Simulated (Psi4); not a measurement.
# GaGeH5 (SMILES [GaH2][GeH3]): a chain of runs, part 2 of 3

Psi4 1.11. The steps go on from the part before.

## Step 4: The doublet cation: a structure relaxation at UMP2/def2-SVPD (density fitting, density fitting for correlation) (run 3)

Input file job.py:

```python
import psi4

psi4.set_memory('1600 MB')
psi4.set_num_threads(1)
psi4.set_output_file('gageh5.out', False)

m = psi4.geometry("""
1 2
Ga
Ge 1 2.450788
H 1 1.560486 2 120.38799
H 1 1.560295 3 118.8051 2 -178.88501
H 2 1.528746 1 112.71448 4 -25.92839
H 2 1.532216 5 107.16681 1 -120.45845
H 2 1.529098 5 107.87372 6 -114.97669
symmetry c1
""")

options = {'basis': 'def2-SVPD', 'reference': 'uhf', 'geom_maxiter': 50, 'num_frozen_docc': 18}
psi4.set_options(options)

result = psi4.optimize("mp2")
print(f'total energy {result:.8f} hartree = {result * 27.211386:.5f} eV')
print(m.to_string(dtype='xyz', units='Angstrom'))
for k, v in sorted(psi4.core.scalar_variables().items()):
    print(f'{k:45s} {v:18.10f}')
```

On the command line:

```sh
python job.py
```

gageh5.out:

```text
Psi4 1.11 release

gradient() will perform analytic gradient computation.
    For method 'MP2', SCF Algorithm Type (re)set to DISK_DF.

   => Loading Basis Set <=

    Name: DEF2-SVPD
    Role: ORBITAL
    Keyword: BASIS

         ---------------------------------------------------------
                                   SCF
                              UHF Reference
                        1 Threads,   1525 MiB Core
         ---------------------------------------------------------

  ==> Geometry <==

    Molecular point group: c1
    Full point group: C1

    Geometry (in Angstrom), charge = 1, multiplicity = 2:

       Center              X                  Y                   Z               Mass
    ------------   -----------------  -----------------  -----------------  -----------------
         GA          -0.000703592843    -0.000140162373    -1.275768309780    68.925573500000
         GE          -0.000703592843    -0.000140162373     1.175019690220    73.921177761000
         H           -0.000703592843     1.345965837196    -2.065144768842     1.007825032230
         H            0.025901361202    -1.340143677269    -2.074644547699     1.007825032230
         H           -0.592003552007    -1.280360574184     1.765328412830     1.007825032230
         H            1.440002186351     0.109589679355     1.684933496943     1.007825032230
         H           -0.773470806880     1.184815020216     1.755409853616     1.007825032230

  Running in c1 symmetry.

  Rotational constants: A =      1.72693  B =      0.07172  C =      0.07062 [cm^-1]
  Rotational constants: A =  51772.18667  B =   2150.24690  C =   2117.19740 [MHz]
  Nuclear repulsion =  294.432724819162559

  Charge       = 1
  Multiplicity = 2
  Electrons    = 67
  Nalpha       = 34
  Nbeta        = 33

  ==> Algorithm <==

  SCF Algorithm Type is DISK_DF.
  DIIS enabled.
  MOM disabled.
  Fractional occupation disabled.
  Guess Type is SAD.
  Energy threshold   = 1.00e-10
  Density threshold  = 1.00e-10
  Integral threshold = 1.00e-12

  ==> Primary Basis <==

  Basis Set: DEF2-SVPD
    Blend: DEF2-SVPD
    Number of shells: 48
    Number of basis functions: 116
    Number of Cartesian functions: 124
    Spherical Harmonics?: true
    Max angular momentum: 2

   => Loading Basis Set <=

    Name: (DEF2-SVPD AUX)
    Role: JKFIT
    Keyword: DF_BASIS_SCF

  ==> Integral Setup <==

  ==> DiskDFJK: Density-Fitted J/K Matrices <==

    J tasked:                  Yes
    K tasked:                  Yes
    wK tasked:                  No
    Integrals threads:           1
    Memory [MiB]:             1144
    Algorithm:                Core
    Integral Cache:           SAVE
    Schwarz Cutoff:          1E-12
    Fitting Condition:       1E-10

   => Auxiliary Basis Set <=

  Basis Set: (DEF2-SVPD AUX)
    Blend: DEF2-UNIVERSAL-JKFIT
    Number of shells: 150
    Number of basis functions: 622
    Number of Cartesian functions: 842
    Spherical Harmonics?: true
    Max angular momentum: 5

  Minimum eigenvalue in the overlap matrix is 4.8275736178E-04.
  Reciprocal condition number of the overlap matrix is 7.0982524945E-05.
    Using symmetric orthogonalization.

  ==> Pre-Iterations <==

  SCF Guess: Superposition of Atomic Densities via on-the-fly atomic UHF (no occupation information).

   -------------------------
    Irrep   Nso     Nmo
   -------------------------
     A        116     116
   -------------------------
    Total     116     116
   -------------------------

  ==> Iterations <==

                           Total Energy        Delta E     RMS |[F,P]|

   @DF-UHF iter SAD: -3992.71828111631339   -3.99272e+03   0.00000e+00
   @DF-UHF iter   1: -3998.33717833085666   -5.61890e+00   2.61929e-02 ADIIS/DIIS
   @DF-UHF iter   2: -3999.09078636347613   -7.53608e-01   2.51482e-02 ADIIS/DIIS
[... 6 lines left out ...]
   @DF-UHF iter   9: -4000.61170503789526   -1.14951e-04   2.82401e-05 DIIS
[... 7 lines left out ...]
   @DF-UHF iter  17: -4000.61157663745598   -2.47742e-08   2.43608e-07 DIIS
[... 7 lines left out ...]
   @DF-UHF iter  25: -4000.61157664311213    1.81899e-12   5.03935e-10 DIIS
[... 10 lines left out ...]
   @S^2 Observed:                8.370473319E-01
[... 54 lines left out ...]
    Total Energy =                      -4000.6115766431112206
[... 98 lines left out ...]
  MBIS_D_CONVERGENCE            => (empty)
[... 106 lines left out ...]
	DF-SOS-MP2 Total Energy (a.u.)     : -4001.02080825082157
[... 216 lines left out ...]
   @DF-UHF iter   0: -4000.63290909356147   -4.00063e+03   3.94929e-03
[... 7 lines left out ...]
   @DF-UHF iter   8: -4000.63493413144352   -6.57456e-08   5.94313e-07 DIIS
[... 7 lines left out ...]
   @DF-UHF iter  16: -4000.63493391863267   -1.27329e-11   7.74351e-09 DIIS
[... 10 lines left out ...]
   @S^2 Expected:                7.500000000E-01
[... 17 lines left out ...]
    Two-Electron Energy =                1860.7921369160080758
[... 97 lines left out ...]
  MAX_MOGRAD_CONVERGENCE        => (empty)
[... 107 lines left out ...]
	DF-SCS-MP2 Total Energy (a.u.)     : -4001.05409933059718
[... 184 lines left out ...]
                           Total Energy        Delta E     RMS |[F,P]|
[... 8 lines left out ...]
   @DF-UHF iter   7: -4000.65648523587697   -1.25012e-07   1.24746e-06 DIIS
[... 7 lines left out ...]
   @DF-UHF iter  15: -4000.65648556245151    3.18323e-12   3.60707e-09 DIIS
[... 10 lines left out ...]
   @S^2 Expected:                7.500000000E-01
[... 17 lines left out ...]
    Two-Electron Energy =                1859.4040718525320699
[... 97 lines left out ...]
  MAX_MOGRAD_CONVERGENCE        => (empty)
[... 107 lines left out ...]
	DF-SCS-MP2 Total Energy (a.u.)     : -4001.07571762773478
[... 184 lines left out ...]
                           Total Energy        Delta E     RMS |[F,P]|
[... 8 lines left out ...]
   @DF-UHF iter   7: -4000.66145328467746   -2.96863e-07   1.34527e-06 DIIS
[... 7 lines left out ...]
   @DF-UHF iter  15: -4000.66145335769488    2.27374e-12   9.92824e-10 DIIS
[... 10 lines left out ...]
   @S^2 Observed:                7.831301389E-01
[... 17 lines left out ...]
    Total Energy =                      -4000.6614533576944268
[... 98 lines left out ...]
  MBIS_D_CONVERGENCE            => (empty)
[... 106 lines left out ...]
	DF-SOS-MP2 Total Energy (a.u.)     : -4001.07149598786100
[... 185 lines left out ...]
   @DF-UHF iter   0: -4000.66697347641457   -4.00067e+03   5.96995e-04
[... 7 lines left out ...]
   @DF-UHF iter   8: -4000.66169527458214   -1.64391e-09   9.62354e-08 DIIS
[... 7 lines left out ...]
   @DF-UHF iter  16: -4000.66169527519287   -3.18323e-12   8.66767e-11 DIIS
[... 17 lines left out ...]
  @DF-UHF Final Energy: -4000.66169527519287
[... 74 lines left out ...]
  DIE_IF_NOT_CONVERGED          => (empty)
[... 101 lines left out ...]
	Warning: cc_lambda option is changed to TRUE
[... 134 lines left out ...]
	Measures of convergence in internal coordinates in au.
[... 90 lines left out ...]
   @DF-UHF iter   4: -4000.66132252281159   -6.33480e-07   3.06368e-06 DIIS
[... 7 lines left out ...]
   @DF-UHF iter  12: -4000.66132301499783   -4.54747e-12   3.81290e-09 DIIS
[... 10 lines left out ...]
   @S^2 Observed:                7.770141458E-01
[... 17 lines left out ...]
    Total Energy =                      -4000.6613230149973788
[... 98 lines left out ...]
  MBIS_D_CONVERGENCE            => (empty)
[... 106 lines left out ...]
	DF-SOS-MP2 Total Energy (a.u.)     : -4001.07214394318817
[... 185 lines left out ...]
   @DF-UHF iter   0: -4000.66116333906939   -4.00066e+03   6.63965e-05
[... 7 lines left out ...]
   @DF-UHF iter   8: -4000.66137142801335   -1.95541e-11   1.65373e-08 DIIS
[... 10 lines left out ...]
   @Spin Contamination Metric:   2.737789768E-02
[... 54 lines left out ...]
    One-Electron Energy =               -6149.3086111768243427
[... 96 lines left out ...]
  LS_THC_WEIGHTS_TOLERANCE      => (empty)
[... 76 lines left out ...]
	For this energy convergence, default residual convergence is:     3.16e-07
[... 10 lines left out ...]

	MO spaces...

	 FC   AOCC   BOCC  AVIR   BVIR   FV
	------------------------------------------
	 18    16    15    82     83     0
	Reading DF integrals from disk ...
	Number of basis functions in the DF-HF basis: 622
	Number of basis functions in the DF-CC basis: 401

	Minimum required memory for amplitudes:     39.40 MB

	Computing DF-MP2 energy using SCF MOs (Canonical DF-MP2)...
	=======================================================================
	Nuclear Repulsion Energy (a.u.)    :   291.43326040717608
	DF-HF Energy (a.u.)                : -4000.66137142804064
	REF Energy (a.u.)                  : -4000.66137142804064
	Alpha-Alpha Contribution (a.u.)    :    -0.06498876012149
	Alpha-Beta Contribution (a.u.)     :    -0.31597975939298
	Beta-Beta Contribution (a.u.)      :    -0.06312676727856
	Scaled_SS Correlation Energy (a.u.):    -0.04270517580002
	Scaled_OS Correlation Energy (a.u.):    -0.37917571127157
	DF-SCS-MP2 Total Energy (a.u.)     : -4001.08325231511208
	DF-SOS-MP2 Total Energy (a.u.)     : -4001.07214511525171
	DF-SCS(N)-MP2 Total Energy (a.u.)  : -4000.88685475626471
	DF-MP2 Correlation Energy (a.u.)   :    -0.44409528679303
	DF-MP2 Total Energy (a.u.)         : -4001.10546671483371
	=======================================================================

	Computing unrelaxed response density matrices...

	Forming independent-pairs...
	Number of alpha independent-pairs:2788
	Number of beta independent-pairs :2739
	Computing the generalized Fock matrix (GFM)...
	Computing the orbital gradient...
	Forming effective orbital gradient...
	Solving orbital Z-vector equations...

	            PCG Solver
	   ------------------------------
	Iter     RMS Z Vector        RMS Residual
	----    ---------------    ---------------
	  1         2.76e-04         3.65e-04
	  2         2.68e-04         1.32e-04
	  3         8.09e-05         1.14e-04
[... 6 lines of this table left out ...]
	 10         4.92e-08         2.37e-08

	Computing the relaxed PDMs and GFM...

	total time  =          7 seconds =       0.12 minutes

	Forming Gamma^tilde...
	Backtransforming OPDM, TPDM, and GFM to the AO basis...

	total time  =          2 seconds =       0.03 minutes
    Molecular point group: c1
    Full point group: C1

    Geometry (in Bohr), charge = 1, multiplicity = 2:

       Center              X                  Y                   Z
    ------------   -----------------  -----------------  -----------------
         GA          -0.000486745371    -0.000174351244    -2.404120013782
         GE          -0.000486745371    -0.000174351244     2.262972052874
         H           -0.000486745371     1.513599697907    -5.153316025622
         H            0.039273076565    -1.494368024039    -5.160648420497
         H           -1.192403739498    -2.514175496585     2.934059750634
         H            2.786324596576     0.216367904971     2.887350543919
         H           -1.563717043489     2.303288053301     2.928583595688

  -Total gradient:
     Atom            X                  Y                   Z
    ------   -----------------  -----------------  -----------------
       1        0.000001271230    -0.000016271205     0.000026085040
       2        0.000015903032     0.000005855124     0.000034486518
       3       -0.000001843246     0.000041442593    -0.000046736413
       4       -0.000001247982    -0.000026355668    -0.000014535032
       5       -0.000009104793    -0.000003885369    -0.000002803409
       6        0.000005149531    -0.000001163322     0.000002325382
       7       -0.000010127771     0.000000377847     0.000001177910

    			-----------------------------------------

    			 OPTKING 3.0: for geometry optimizations

    			        with contributions from

    			-----------------------------------------

	                            ===> Fragment 1 <==

	 Z (Atomic Numbers)          Masses                          Geom
	      31.000000            68.925573         -0.00048675 -0.00017435 -2.40412001
	      32.000000            73.921178         -0.00048675 -0.00017435  2.26297205
	       1.000000             1.007825         -0.00048675  1.51359970 -5.15331603
	       1.000000             1.007825          0.03927308 -1.49436802 -5.16064842
	       1.000000             1.007825         -1.19240374 -2.51417550  2.93405975
	       1.000000             1.007825          2.78632460  0.21636790  2.88735054
	       1.000000             1.007825         -1.56371704  2.30328805  2.92858360

	 - Coordinate -           - BOHR/RAD -       - ANG/DEG -
	 R(1,2)           =         4.667092           2.469719
	 R(1,3)           =         3.138406           1.660773
	 R(1,4)           =         3.135705           1.659344
[... 17 lines of this table left out ...]
	 D(4,1,2,7)       =        -2.571947        -147.361725

	        --- Internal Coordinate Step in ANG or DEG, aJ/ANG or AJ/DEG ---
	-------------------------------------------------------------------------------
	           Coordinate      Previous         Force          Change          New
	           ----------      --------        ------          ------        ------
	               R(1,2)       2.46972       -0.00029       -0.00019       2.46952
	               R(1,3)       1.66077       -0.00050       -0.00034       1.66043
	               R(1,4)       1.65934       -0.00021       -0.00020       1.65914
[... 17 lines of this table left out ...]
	           D(4,1,2,7)    -147.36172       -0.00000       -0.03020    -147.39192
	-------------------------------------------------------------------------------

	                                 ==> Convergence Check <==

	Measures of convergence in internal coordinates in au.

	Criteria marked as inactive (o), active & met (*), and active & unmet ( ).

	----------------------------------------------------------------------------------------------
	   Step    Total Energy     Delta E     Max Force     RMS Force      Max Disp      RMS Disp
	----------------------------------------------------------------------------------------------
	  Convergence Criteria     1.00e-06 *    3.00e-04 *             o    1.20e-03 *             o
	----------------------------------------------------------------------------------------------
	     7   -4001.10546671   -1.91e-06      6.09e-05 *    1.91e-05 o    6.47e-04 *    3.28e-04 o  ~
	----------------------------------------------------------------------------------------------

Next Geometry in Ang
	Fragment 1 (Ang)

	   Ga  -0.0004210458  -0.0001032879  -1.2721042061
	   Ge  -0.0003572988  -0.0001244329   1.1974200252
	    H  -0.0001419945   0.8004337489  -2.7268103173
	    H   0.0208929523  -0.7902341305  -2.7308672362
	    H  -0.6309455664  -1.3304690573   1.5527281538
	    H   1.4743838636   0.1145071740   1.5276200295
	    H  -0.8274180471   1.2188825593   1.5497036905

    Final optimized geometry and variables:
    Molecular point group: c1
    Full point group: C1

    Geometry (in Angstrom), charge = 1, multiplicity = 2:

    GA
    GE            1    2.469719
    H             1    1.660773      2  151.161752
    H             1    1.659344      3   57.301392      2 -179.136660
    H             2    1.514522      1  103.560941      4  -26.890426
    H             2    1.515615      5  114.867125      1 -111.036646
    H             2    1.514655      5  115.146069      6 -136.785431

[set-up sections that repeat, and orbital energies of the middle runs, are left out above]
```

Run time: 2 min. Hardware: 1 thread of Intel Xeon Platinum 8259CL at 2.50GHz (Skylake/Cascade Lake), shared host; peak memory 0.79 GiB.

Steps, from the record of the run:

```
step  energy from the first frame kept (eV)  largest force (eV/Å)
   0                                 0.0000                3.5578
   1                                -0.5803                1.7574
   2                                -1.1562                0.6007
   3                                -1.3338                0.7649
   4                                -1.3484                0.4042
   5                                -1.3543                0.0399
   6                                -1.3544                0.0032
```

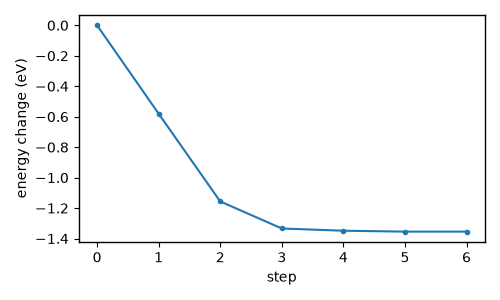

Energy along the run.

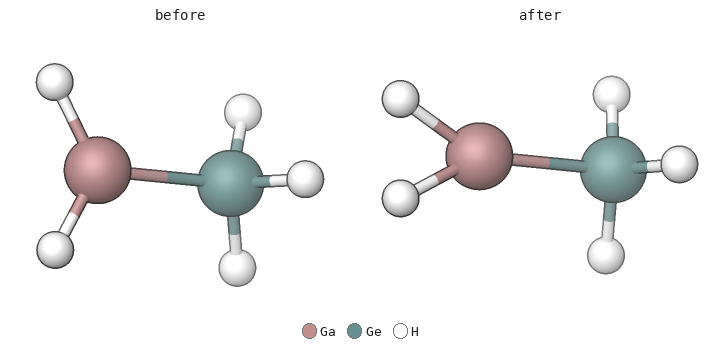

Before and after, at one scale.

After the run. Bond lengths: Ga1–Ge2 2.470 Å, Ga1–H3 1.661 Å, Ga1–H4 1.659 Å, Ge2–H5 1.515 Å, Ge2–H6 1.516 Å, Ge2–H7 1.515 Å. Angles: Ga1–Ge2–H5 103.6°, Ga1–Ge2–H6 102.6°, Ga1–Ge2–H7 103.4°, Ge2–Ga1–H3 151.2°, Ge2–Ga1–H4 151.5°, H5–Ge2–H6 114.9°, H5–Ge2–H7 115.1°, H6–Ge2–H7 114.8°, H3–Ga1–H4 57.3°.

## Step 5: The doublet anion: the energy at UMP2/def2-SVPD (density fitting, density fitting for correlation) (run 4)

Input file job.in:

```
memory 1600 MB

molecule {
  -1 2
  Ga
  Ge 1 r2
  H 1 r3 2 a3
  H 1 r4 3 a4 2 d4
  H 2 r5 1 a5 4 d5
  H 2 r6 5 a6 1 d6
  H 2 r7 5 a7 6 d7

  r2 = 2.450788
  r3 = 1.560486
  a3 = 120.38799
  r4 = 1.560295
  a4 = 118.8051
  d4 = -178.88501
  r5 = 1.528746
  a5 = 112.71448
  d5 = -25.92839
  r6 = 1.532216
  a6 = 107.16681
  d6 = -120.45845
  r7 = 1.529098
  a7 = 107.87372
  d7 = -114.97669
  units angstrom
  symmetry c1
}

set basis def2-SVPD
set reference uhf
set num_frozen_docc 18

e_tot, wfn = energy('mp2', return_wfn=True)
```

On the command line:

```sh
psi4 -n 1 job.in job.out
```

job.out (excerpt; [...] marks lines left out):

```text
[...]
  Running in c1 symmetry.
[...]
  Nuclear repulsion =  294.432724819162559
[...]
  Multiplicity = 2
[...]
  Nalpha       = 35
  Nbeta        = 34
[...]
    Number of basis functions: 116
[...]
   @DF-UHF iter   1: -3998.23874559624437   -5.52046e+00   2.71430e-02 DIIS/ADIIS
[...]
   @DF-UHF iter  16: -4000.98802435138259   -1.45519e-11   6.12139e-09 DIIS
[...]
   @S^2 Observed:                7.661660393E-01
[...]
  @DF-UHF Final Energy: -4000.98802435138259
   => Energetics <=
    Nuclear Repulsion Energy =            294.4327248191625586
    One-Electron Energy =               -6184.4464967874846479
    Two-Electron Energy =                1889.0257476169399524
    Total Energy =                      -4000.9880243513825917
  UHF NO Occupations:
  HONO-2 :   33  A 1.9990358
  HONO-1 :   34  A 1.9939925
[...]
```

Run time: 5.7 s. Hardware: 1 thread of Intel Xeon Platinum 8259CL at 2.50GHz (Skylake/Cascade Lake), shared host; peak memory 0.27 GiB.

(Part 2 of 3 ends here.)
